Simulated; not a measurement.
# AlPt (Pt on 50 % of the Al sites, one arrangement): core-level shifts

Wanted: how composition and neighbours shift and broaden the core lines of AlPt (Pt on 50 % of the Al sites, one arrangement). Spin–orbit coupling is left out of the bands throughout.

Main program and level: unnamed code; DFT, r2SCAN, plane-wave PAW, default files, scalar-relativistic.

### 1. The structure

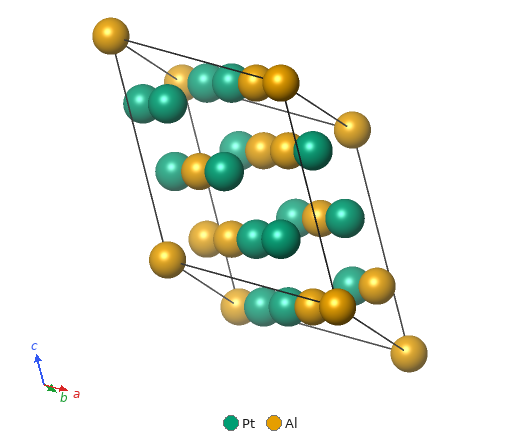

The starting structure, seen from a free direction (platinum teal, aluminium orange). Some periodic images of atoms are drawn too.

### 2. Relaxation

Atoms near a foreign or missing neighbour move off the ideal sites, so they are relaxed first.

The input, input.yaml:

```yaml
crystal:
  lattice:
    - [-4.0053058443, 4.0053058443, 4.0053058443]
    - [4.0053058443, -4.0053058443, 4.0053058443]
    - [4.0053058443, 4.0053058443, -4.0053058443]
  atoms:
    - { symbol: Pt, position: [0.0, 0.25, 0.75] }
    - { symbol: Pt, position: [0.0, 0.5, 0.5] }
    - { symbol: Al, position: [0.0, 0.75, 0.25] }
    - { symbol: Pt, position: [0.25, 0.0, 0.75] }
    - { symbol: Al, position: [0.0, 0.0, 0.0] }
    - { symbol: Al, position: [0.25, 0.25, 0.5] }
    - { symbol: Al, position: [0.25, 0.5, 0.25] }
    - { symbol: Al, position: [0.5, 0.75, 0.75] }
    - { symbol: Pt, position: [0.25, 0.75, 0.0] }
    - { symbol: Pt, position: [0.5, 0.0, 0.5] }
    - { symbol: Pt, position: [0.5, 0.25, 0.25] }
    - { symbol: Al, position: [0.75, 0.5, 0.75] }
    - { symbol: Pt, position: [0.5, 0.5, 0.0] }
    - { symbol: Al, position: [0.75, 0.75, 0.5] }
    - { symbol: Pt, position: [0.75, 0.0, 0.25] }
    - { symbol: Al, position: [0.75, 0.25, 0.0] }
kpoints:
  mp_grid: { grid: [4, 4, 4] }
scf:
  occupations: { method: fermi_dirac, width: 0.08 }
  n_extra_bands: 16
hamiltonian:
  xc: r2scan
  pseudopotentials: { kind: paw }
output:
  forces: true
relax:
  f_tol: 0.04
  max_steps: 35
```

On the command line:

```
dft run input.yaml --threads 4 --pin off --max-ram 14336MiB --backend cpu --events-out ev --progress --plain --runs-dir out
```

Numbers of over 12 decimals in the logs are rounded to 6 here.

Output:

```text
scf.n_extra_bands = 16 over 84 filled bands (N_el = 168.0): the run solves 100 bands
Engine: dft, aarch64-unknown-linux-gnu
Pseudopotentials: kind: paw
Pseudopotential: Pt, paw, valence charge 18, recommended cutoff 500 eV (meta_gga), Pt.paw
Pseudopotential: Al, paw, valence charge 3, recommended cutoff 500 eV (meta_gga), Al.paw
Functional definition: r2SCAN
  parameter k0 = 0.174
  parameter k1 = 0.065
  parameter a1 = 4.9479
  exchange = r2scan_x(k0 = k0, k1 = k1, a1 = a1)
  correlation = r2scan_c
Crystal: 16 atoms, lattice volume = 257.020 Å³
Basis set: ecut = 500 eV, 6531 PW (Γ), exchange–correlation on 216×216×216 points (64 copies of the dense FFT grid, shifted against one another)
Bands: 100, of which v1, the nominal top of the filled ones, is band 84 counted from 1 (83 counted from 0)
Symmetry: 1 space group operations
Space group: P1 (ITA 1), of the structure as read, at distance tolerance 6.4e-5 Å
k-points: 36 of 64 (time reversal used)
Non-local potential: Pt, projectors of the file, l = 0: 3, l = 1: 2, l = 2: 2, l = 3: 1
Non-local potential: Al, projectors of the file, l = 0: 2, l = 1: 2, l = 2: 1
PAW form: soft (Blöchl's): semilocal exchange-correlation on the pseudo side does not see the compensation charge
PAW frozen core: Pt, regenerated for the run's functional (the file was generated under x = pbe(κ = 0.804, μ = 0.219515), c = pbe(β = 0.066725))
PAW frozen core: Al, regenerated for the run's functional (the file was generated under x = pbe(κ = 0.804, μ = 0.219515), c = pbe(β = 0.066725))
PAW one-centre angular grid: Pt, 590 points (default); XC on 160 Gauss nodes
PAW one-centre angular grid: Al, 302 points (default); XC on 160 Gauss nodes
Initial density: superposition of atomic densities (neutral atoms: chi_scale 0, normalization atom), corrected by the library's trained network
Initial wavefunctions: pseudopotential atomic-orbital guess
Functional: x = r2scan, c = r2scan; τ floored in thin density (d = 2e-4 eV/Å³)
SCF iter   1: F=—  HF=-104627.188842 eV  |F-HF|=—  |Δ(HF+E_count)|=         —  Δρ=1.49e-2  dr2=1.11e0  dr2_τ=1.45e-1  ethr=1.77e-3  ⟨swp⟩=6.1  Hψ=13750  notcnv=0  defer=34
preconditioner: auto → Kerker (q_TF=auto, 2.542 Å⁻¹)  [metal: Δε(μ)=0.032 eV  Ē_g=6.935 eV  σ=0.080 eV  W_gap=0.10  n_scr=78 (ndim 8)  ℏωp=23.6 eV  f_vac=0.000  D(μ)=5.68/eV (n_scr^D=42)]
SCF iter   2: F=—  HF=-104627.174083 eV  |F-HF|=—  |Δ(HF+E_count)|=   1.48e-2  Δρ=4.67e-3  dr2=8.05e-2  dr2_τ=2.83e-2  ethr=6.64e-4  ⟨swp⟩=3.0  Hψ=6120  notcnv=0  defer=148
SCF iter   3: F=—  HF=-104627.170082 eV  |F-HF|=—  |Δ(HF+E_count)|=   4.00e-3  Δρ=2.57e-3  dr2=2.01e-2  dr2_τ=4.54e-4  ethr=4.79e-5  ⟨swp⟩=1.1  Hψ=3560  notcnv=0  defer=148
SCF iter   4: F=—  HF=-104627.166663 eV  |F-HF|=—  |Δ(HF+E_count)|=   3.42e-3  Δρ=8.66e-4  dr2=3.00e-3  dr2_τ=6.63e-4  ethr=1.20e-5  ⟨swp⟩=2.3  Hψ=5493  notcnv=0  defer=148
SCF iter   5: F=—  HF=-104627.166223 eV  |F-HF|=—  |Δ(HF+E_count)|=   4.40e-4  Δρ=3.37e-4  dr2=3.46e-4  dr2_τ=3.24e-5  ethr=1.79e-6  ⟨swp⟩=2.4  Hψ=4979  notcnv=0  defer=148
SCF iter   6: F=-104627.166154 eV  HF=-104627.166176 eV  |F-HF|=2.15e-5  |Δ(HF+E_count)|=   4.73e-5  Δρ=9.31e-5  dr2=3.04e-5  dr2_τ=4.59e-6  ethr=2.38e-8  ⟨swp⟩=2.4  Hψ=12172  notcnv=0
SCF 1 converged in 6 iterations: F = -104627.166154 eV  dr2 = 3.04e-5
  greatest PAW one-centre occupation: 1.000 electrons in one spin orbital (limit 2), on the Pt atom at site 14 (counted from 0), in its partial waves of l = 0
relax step   1: F+E_penalty+E_count = -104627.16615424 eV  Δ(F+E_penalty+E_count) = +0.000e0 eV  max|allowed force component| = 1.823e0 eV/Å  Δτ_max = 0.0000 Å  (6 SCF iters, dr2 threshold 4.00e-5 eV, accepted)
Initial density: handed on by an earlier stage of this run
Initial wavefunctions: those handed on with the density
iter 1 solved again at ethr=3.07e-4 eV; its pass at ethr=3.10e-3 eV (dr2=5.16e-1 eV) is discarded
SCF iter   1: F=—  HF=-104624.569535 eV  |F-HF|=—  |Δ(HF+E_count)|=         —  Δρ=1.68e-2  dr2=5.23e-1  dr2_τ=3.76e1  ethr=3.07e-4  ⟨swp⟩=1.0  Hψ=13142  notcnv=0  defer=156
preconditioner: auto → Kerker (q_TF=auto, 2.542 Å⁻¹)  [metal: Δε(μ)=0.012 eV  Ē_g=7.005 eV  σ=0.080 eV  W_gap=0.04  n_scr=78 (ndim 8)  ℏωp=23.6 eV  f_vac=0.000  D(μ)=6.85/eV (n_scr^D=42)]
SCF iter   2: F=—  HF=-104629.379161 eV  |F-HF|=—  |Δ(HF+E_count)|=    4.81e0  Δρ=1.07e-2  dr2=2.58e-1  dr2_τ=2.07e-2  ethr=3.07e-4  ⟨swp⟩=2.8  Hψ=6930  notcnv=0  defer=156
SCF iter   3: F=—  HF=-104629.373099 eV  |F-HF|=—  |Δ(HF+E_count)|=   6.06e-3  Δρ=5.84e-3  dr2=9.51e-2  dr2_τ=4.98e-3  ethr=1.53e-4  ⟨swp⟩=1.0  Hψ=3486  notcnv=0  defer=156
SCF iter   4: F=—  HF=-104629.372340 eV  |F-HF|=—  |Δ(HF+E_count)|=   7.59e-4  Δρ=1.23e-3  dr2=5.14e-3  dr2_τ=1.59e-3  ethr=5.66e-5  ⟨swp⟩=2.0  Hψ=5252  notcnv=0  defer=169
SCF iter   5: F=—  HF=-104629.372026 eV  |F-HF|=—  |Δ(HF+E_count)|=   3.14e-4  Δρ=4.94e-4  dr2=7.14e-4  dr2_τ=6.22e-5  ethr=3.06e-6  ⟨swp⟩=2.3  Hψ=5588  notcnv=0  defer=169
SCF iter   6: F=—  HF=-104629.372123 eV  |F-HF|=—  |Δ(HF+E_count)|=   9.75e-5  Δρ=2.24e-4  dr2=2.30e-4  dr2_τ=3.57e-5  ethr=4.25e-7  ⟨swp⟩=2.0  Hψ=5350  notcnv=0  defer=169
SCF iter   7: F=-104629.372116 eV  HF=-104629.372116 eV  |F-HF|=3.60e-7  |Δ(HF+E_count)|=   7.34e-6  Δρ=6.22e-5  dr2=1.56e-5  dr2_τ=1.75e-6  ethr=5.95e-8  ⟨swp⟩=2.6  Hψ=11394  notcnv=0
SCF 2 converged in 7 iterations: F = -104629.372116 eV  dr2 = 1.56e-5
  greatest PAW one-centre occupation: 1.000 electrons in one spin orbital (limit 2), on the Pt atom at site 12 (counted from 0), in its partial waves of l = 0
relax step   2: F+E_penalty+E_count = -104629.37211573 eV  Δ(F+E_penalty+E_count) = -2.206e0 eV  max|allowed force component| = 1.282e0 eV/Å  Δτ_max = 0.1947 Å  (7 SCF iters, dr2 threshold 1.00e-4 eV, accepted)
SCF iter   1: F=—  HF=-104625.993202 eV  |F-HF|=—  |Δ(HF+E_count)|=         —  Δρ=1.51e-2  dr2=4.60e-1  dr2_τ=2.85e1  ethr=2.05e-3  ⟨swp⟩=4.0  Hψ=9859  notcnv=0  defer=130
preconditioner: auto → Kerker (q_TF=auto, 2.542 Å⁻¹)  [metal: Δε(μ)=0.011 eV  Ē_g=7.136 eV  σ=0.080 eV  W_gap=0.03  n_scr=78 (ndim 8)  ℏωp=23.6 eV  f_vac=0.000  D(μ)=7.03/eV (n_scr^D=54)]
SCF iter   2: F=—  HF=-104630.289956 eV  |F-HF|=—  |Δ(HF+E_count)|=    4.30e0  Δρ=9.47e-3  dr2=1.75e-1  dr2_τ=1.88e-2  ethr=2.74e-4  ⟨swp⟩=2.6  Hψ=7609  notcnv=0  defer=172
SCF iter   3: F=—  HF=-104630.287695 eV  |F-HF|=—  |Δ(HF+E_count)|=   2.26e-3  Δρ=5.01e-3  dr2=5.78e-2  dr2_τ=4.20e-3  ethr=1.04e-4  ⟨swp⟩=1.0  Hψ=3428  notcnv=0  defer=172
SCF iter   4: F=—  HF=-104630.290382 eV  |F-HF|=—  |Δ(HF+E_count)|=   2.69e-3  Δρ=1.01e-3  dr2=3.53e-3  dr2_τ=1.17e-3  ethr=3.44e-5  ⟨swp⟩=2.0  Hψ=5176  notcnv=0  defer=172
SCF iter   5: F=—  HF=-104630.290486 eV  |F-HF|=—  |Δ(HF+E_count)|=   1.04e-4  Δρ=4.24e-4  dr2=4.55e-4  dr2_τ=3.62e-5  ethr=2.10e-6  ⟨swp⟩=2.1  Hψ=5106  notcnv=0  defer=172
SCF iter   6: F=—  HF=-104630.290616 eV  |F-HF|=—  |Δ(HF+E_count)|=   1.31e-4  Δρ=1.44e-4  dr2=7.21e-5  dr2_τ=1.11e-5  ethr=2.71e-7  ⟨swp⟩=2.0  Hψ=5338  notcnv=0  defer=172
SCF iter   7: F=-104630.290624 eV  HF=-104630.290623 eV  |F-HF|=8.75e-7  |Δ(HF+E_count)|=   6.63e-6  Δρ=5.13e-5  dr2=8.50e-6  dr2_τ=1.29e-6  ethr=4.29e-8  ⟨swp⟩=3.1  Hψ=9593  notcnv=0
SCF 3 converged in 7 iterations: F = -104630.290624 eV  dr2 = 8.50e-6
relax step   3: F+E_penalty+E_count = -104630.29062397 eV  Δ(F+E_penalty+E_count) = -9.185e-1 eV  max|allowed force component| = 5.183e-1 eV/Å  Δτ_max = 0.1983 Å  (7 SCF iters, dr2 threshold 1.00e-4 eV, accepted)
[...]
relax step   4: F+E_penalty+E_count = -104630.68299791 eV  Δ(F+E_penalty+E_count) = -3.924e-1 eV  max|allowed force component| = 3.096e-1 eV/Å  Δτ_max = 0.2000 Å  (8 SCF iters, dr2 threshold 4.39e-5 eV, accepted)
[...]
relax step   5: F+E_penalty+E_count = -104630.83378440 eV  Δ(F+E_penalty+E_count) = -1.508e-1 eV  max|allowed force component| = 2.283e-1 eV/Å  Δτ_max = 0.2000 Å  (8 SCF iters, dr2 threshold 1.57e-5 eV, accepted)
[...]
relax step   6: F+E_penalty+E_count = -104630.85096946 eV  Δ(F+E_penalty+E_count) = -1.719e-2 eV  max|allowed force component| = 5.694e-2 eV/Å  Δτ_max = 0.0518 Å  (6 SCF iters, dr2 threshold 1.86e-5 eV, accepted)
SCF iter   1: F=—  HF=-104630.711405 eV  |F-HF|=—  |Δ(HF+E_count)|=         —  Δρ=1.75e-3  dr2=6.56e-3  dr2_τ=3.77e-1  ethr=3.28e-5  ⟨swp⟩=2.4  Hψ=7729  notcnv=0  defer=180
preconditioner: auto → Kerker (q_TF=auto, 2.542 Å⁻¹)  [metal: Δε(μ)=0.013 eV  Ē_g=7.380 eV  σ=0.080 eV  W_gap=0.04  n_scr=78 (ndim 8)  ℏωp=23.6 eV  f_vac=0.000  D(μ)=6.06/eV (n_scr^D=42)]
SCF iter   2: F=—  HF=-104630.853892 eV  |F-HF|=—  |Δ(HF+E_count)|=   1.42e-1  Δρ=1.34e-3  dr2=2.96e-3  dr2_τ=2.67e-4  ethr=3.91e-6  ⟨swp⟩=2.0  Hψ=7197  notcnv=0  defer=180
SCF iter   3: F=—  HF=-104630.853936 eV  |F-HF|=—  |Δ(HF+E_count)|=   4.47e-5  Δρ=6.50e-4  dr2=8.24e-4  dr2_τ=7.04e-5  ethr=1.76e-6  ⟨swp⟩=1.0  Hψ=3420  notcnv=0  defer=180
SCF iter   4: F=—  HF=-104630.854029 eV  |F-HF|=—  |Δ(HF+E_count)|=   9.27e-5  Δρ=9.85e-5  dr2=3.18e-5  dr2_τ=3.86e-6  ethr=4.90e-7  ⟨swp⟩=2.0  Hψ=5625  notcnv=0  defer=180
SCF iter   5: F=—  HF=-104630.853828 eV  |F-HF|=—  |Δ(HF+E_count)|=   2.01e-4  Δρ=4.78e-5  dr2=9.59e-6  dr2_τ=1.31e-6  ethr=1.90e-8  ⟨swp⟩=2.0  Hψ=5174  notcnv=0  defer=180
SCF iter   6: F=—  HF=-104630.853828 eV  |F-HF|=—  |Δ(HF+E_count)|=   6.31e-7  Δρ=1.71e-5  dr2=1.58e-6  dr2_τ=2.04e-7  ethr=5.71e-9  ⟨swp⟩=2.0  Hψ=5257  notcnv=0  defer=180
SCF iter   7: F=—  HF=-104630.853828 eV  |F-HF|=—  |Δ(HF+E_count)|=   1.05e-7  Δρ=7.81e-6  dr2=2.35e-7  dr2_τ=2.75e-8  ethr=9.40e-10  ⟨swp⟩=2.0  Hψ=5151  notcnv=0  defer=180
SCF iter   8: F=-104630.853829 eV  HF=-104630.853829 eV  |F-HF|=1.04e-8  |Δ(HF+E_count)|=   5.82e-8  Δρ=3.25e-6  dr2=4.88e-8  dr2_τ=4.78e-9  ethr=5.95e-11  ⟨swp⟩=4.0  Hψ=11638  notcnv=0
SCF 7 converged in 8 iterations: F = -104630.853829 eV  dr2 = 4.88e-8
relax step   7: F+E_penalty+E_count = -104630.85382853 eV  Δ(F+E_penalty+E_count) = -2.859e-3 eV  max|allowed force component| = 1.973e-2 eV/Å  Δτ_max = 0.0248 Å  (8 SCF iters, accepted)
iter 1 solved again at ethr=2.93e-11 eV; its pass at ethr=3.10e-3 eV (dr2=4.92e-8 eV) is discarded
SCF iter   1: F=—  HF=-104630.853829 eV  |F-HF|=—  |Δ(HF+E_count)|=         —  Δρ=3.25e-6  dr2=4.88e-8  dr2_τ=4.78e-9  ethr=2.93e-11  ⟨swp⟩=1.0  Hψ=10626  notcnv=0  defer=179
preconditioner: auto → Kerker (q_TF=auto, 2.542 Å⁻¹)  [metal: Δε(μ)=0.003 eV  Ē_g=7.374 eV  σ=0.080 eV  W_gap=0.01  n_scr=78 (ndim 8)  ℏωp=23.6 eV  f_vac=0.000  D(μ)=6.08/eV (n_scr^D=42)]
SCF iter   2: F=-104630.853829 eV  HF=-104630.853829 eV  |F-HF|=4.66e-10  |Δ(HF+E_count)|=   3.48e-9  Δρ=1.98e-6  dr2=2.20e-8  dr2_τ=4.57e-10  ethr=2.90e-11  ⟨swp⟩=3.0  Hψ=9516  notcnv=0
SCF 8 converged in 2 iterations: F = -104630.853829 eV  dr2 = 2.20e-8
SCF converged after 2 iterations
Free energy (F): -104630.853829 eV
Harris-Foulkes:  -104630.853829 eV  (|F-HF|=4.66e-10)
Internal energy: -104630.728810 eV  (E = F + TS)
E sigma→0 (E₀):  -104630.791320 eV
Entropy (-TS):   -0.125018 eV (-7.814 meV/atom)
Fermi energy:    14.903132 eV
--- Per-component energies (eV) ---
  E_band       = -2178.964891
  E_kinetic    = 5301.180868
  E_local      = -19064.829386  (includes V_loc(G=0)·N_el)
  E_nonlocal   = 1681.405708
  E_hartree    = 7548.337860
  E_xc         = -2303.718198
  E_vxc        = -2969.429639  (∫ρ·V_xc dr)
  E_paw        = -79623.914640  (= ΣΔE_a)
  E_vpaw       = -2412.135871  (= ΣTr[D̂ρ^β])
  E_aug_tail   = 0.001203  (compensation charges beyond the density's cutoff)
  E_vtau       = 188.172516  (kinetic-family band-sum trace: ∫τ·v_τ [+ j·A + Jᵃ·Aᵃ] dr)
  E_ewald      = -18166.859405
  E_core_change = -2.332820  (= ΣΔE_core)
  E_smearing   = -0.125018  (= −TS)
  E_closure    = -0.000000  (closes the sum)
  Σ components = -104630.853829   (vs F -104630.853829, Δ=0.00e0)
--- Forces (eV/Å), atoms counted from 1 ---
  atom   1  Pt     0.01972239    -0.01143716     0.00351546
  atom   2  Pt     0.00154091     0.00040243     0.00656501
  atom   3  Al    -0.00202195    -0.00853181    -0.00736715
  atom   4  Pt    -0.00555529     0.00696103    -0.00398542
  atom   5  Al    -0.01406159    -0.00464970    -0.01203985
  atom   6  Al    -0.00535657     0.00266969     0.00041372
  atom   7  Al    -0.00519932    -0.00283407    -0.00137755
  atom   8  Al    -0.00432701    -0.00324666    -0.00611853
  atom   9  Pt     0.00301738     0.00297188    -0.00107235
  atom  10  Pt     0.01529237     0.00048517     0.00003205
  atom  11  Pt    -0.01747684     0.00983812    -0.00762786
  atom  12  Al     0.00135559     0.00517828     0.00496773
  atom  13  Pt    -0.00341264     0.00884500     0.00678004
  atom  14  Al    -0.00531034     0.00428426     0.00489444
  atom  15  Pt     0.01930911    -0.01238334     0.00369911
  atom  16  Al     0.00250835     0.00146613     0.00873819
  max |Σ_I F_I| component: 2.46e-5 eV/Å
--- Relaxed structure (7 steps of the walk, 7 accepted, 0 SCFs on fresh bases) ---
  F+E_penalty+E_count = -104630.85382853 eV   max|allowed force component| = 1.973e-2 eV/Å
  atoms:
    - { symbol: Pt, position: [-0.00864117, 0.244985, 0.810469] }
    - { symbol: Pt, position: [0.00264335, 0.485719, 0.450528] }
    - { symbol: Al, position: [0.013377, 0.756414, 0.254842] }
    - { symbol: Pt, position: [0.212950, -0.010884, 0.708699] }
    - { symbol: Al, position: [0.062072, 0.029389, 0.026195] }
    - { symbol: Al, position: [0.244175, 0.265535, 0.523024] }
    - { symbol: Al, position: [0.263330, 0.516774, 0.243920] }
    - { symbol: Al, position: [0.436155, 0.756319, 0.777515] }
    - { symbol: Pt, position: [0.200135, 0.743122, 0.00334815] }
    - { symbol: Pt, position: [0.506126, -0.050153, 0.516531] }
    - { symbol: Pt, position: [0.507087, 0.326389, 0.317738] }
    - { symbol: Al, position: [0.761574, 0.451120, 0.729575] }
    - { symbol: Pt, position: [0.537136, 0.493778, -0.036786] }
    - { symbol: Al, position: [0.754779, 0.769871, 0.468299] }
    - { symbol: Pt, position: [0.793597, -0.00801103, 0.206776] }
    - { symbol: Al, position: [0.713505, 0.229632, -0.000674179] }
```

It took 4 min on 4 threads of Arm Neoverse V2, shared host; peak memory 1.9 GiB.

The steps of the relaxation:

```csv
step,energy less that of the first step (eV),largest force component (eV/Å)
1,0.0000,1.8230
2,-2.2060,1.2825
3,-3.1245,0.5183
4,-3.5168,0.3096
5,-3.6676,0.2283
6,-3.6848,0.0569
7,-3.6877,0.0197
```

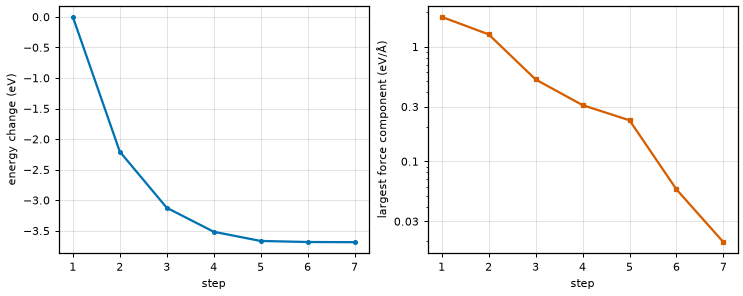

Energy and largest force along the relaxation.

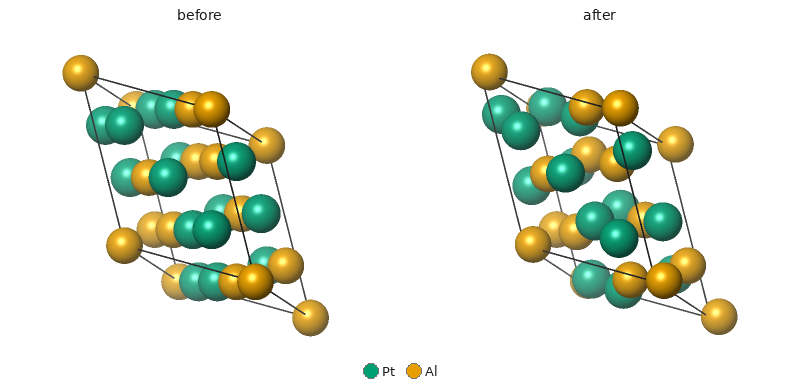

Before and after, at one scale.

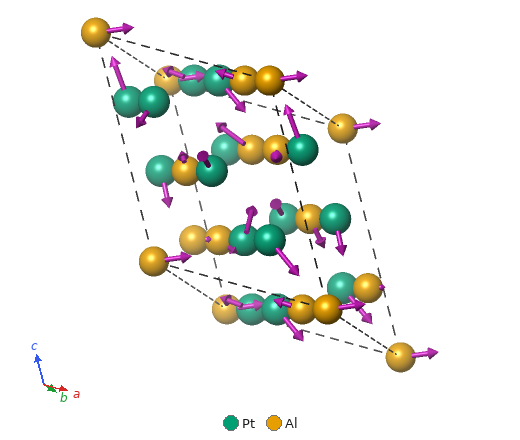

Displacements in the relaxation, exaggerated; the longest in the cell stands for 0.55 Å. Some periodic images of atoms are drawn too.

The atoms that moved most (Å):

| atom | dx | dy | dz | length |
| --- | --- | --- | --- | --- |
| Pt11 | 0.549 | -0.006 | 0.063 | 0.553 |
| Al8 | 0.391 | -0.171 | -0.341 | 0.546 |
| Pt15 | -0.380 | 0.034 | 0.316 | 0.495 |
| Pt1 | 0.257 | 0.228 | -0.297 | 0.454 |
| Pt13 | -0.321 | 0.026 | 0.271 | 0.421 |
| Pt10 | -0.159 | 0.292 | -0.243 | 0.411 |
| Al12 | -0.324 | 0.160 | -0.068 | 0.368 |
| Al5 | -0.026 | 0.236 | 0.261 | 0.353 |

The relaxed structure:

```cif
data_structure
_symmetry_space_group_name_H-M 'P 1'
_symmetry_Int_Tables_number 1
_cell_length_a 6.9374
_cell_length_b 6.9374
_cell_length_c 6.9374
_cell_angle_alpha 109.471
_cell_angle_beta 109.471
_cell_angle_gamma 109.471
_cell_volume 257.02
loop_
_atom_site_label
_atom_site_type_symbol
_atom_site_fract_x
_atom_site_fract_y
_atom_site_fract_z
_atom_site_occupancy
Pt1 Pt 0.99136 0.24498 0.81047 1
Pt2 Pt 0.00264 0.48572 0.45053 1
Al3 Al 0.01338 0.75641 0.25484 1
Pt4 Pt 0.21295 0.98912 0.70870 1
Al5 Al 0.06207 0.02939 0.02620 1
Al6 Al 0.24417 0.26553 0.52302 1
Al7 Al 0.26333 0.51677 0.24392 1
Al8 Al 0.43615 0.75632 0.77752 1
Pt9 Pt 0.20014 0.74312 0.00335 1
Pt10 Pt 0.50613 0.94985 0.51653 1
Pt11 Pt 0.50709 0.32639 0.31774 1
Al12 Al 0.76157 0.45112 0.72958 1
Pt13 Pt 0.53714 0.49378 0.96321 1
Al14 Al 0.75478 0.76987 0.46830 1
Pt15 Pt 0.79360 0.99199 0.20678 1
Al16 Al 0.71350 0.22963 0.99933 1
```

This step gave:

| Property | Result |
| --- | --- |
| free energy | -104630.8538 eV |
| energy at zero smearing | -104630.7913 eV |
| smearing term TS | 0.1250 eV |
| Fermi energy | 14.90 eV |
| symmetry operations | 1 |

The relaxation ends 230 meV an atom lower, with a largest force component of 0.020 eV/Å.

(Part 1 of 3 ends here.)

[Logs are printed without paths, hosts, clocks, repeated set-up lines and the standing remarks that a program may print on its own settings, such as how far it seeks lower states.]

[Hosts, paths, dates, database ids (printed as entryN), source tags and the programs' standing remarks are cut or masked in the printed files.]

[Maps of the electrostatic potential energy from the program leave out the sawtooth potential of an applied field or a dipole correction, so their vacuum need not be flat; work functions include it.]
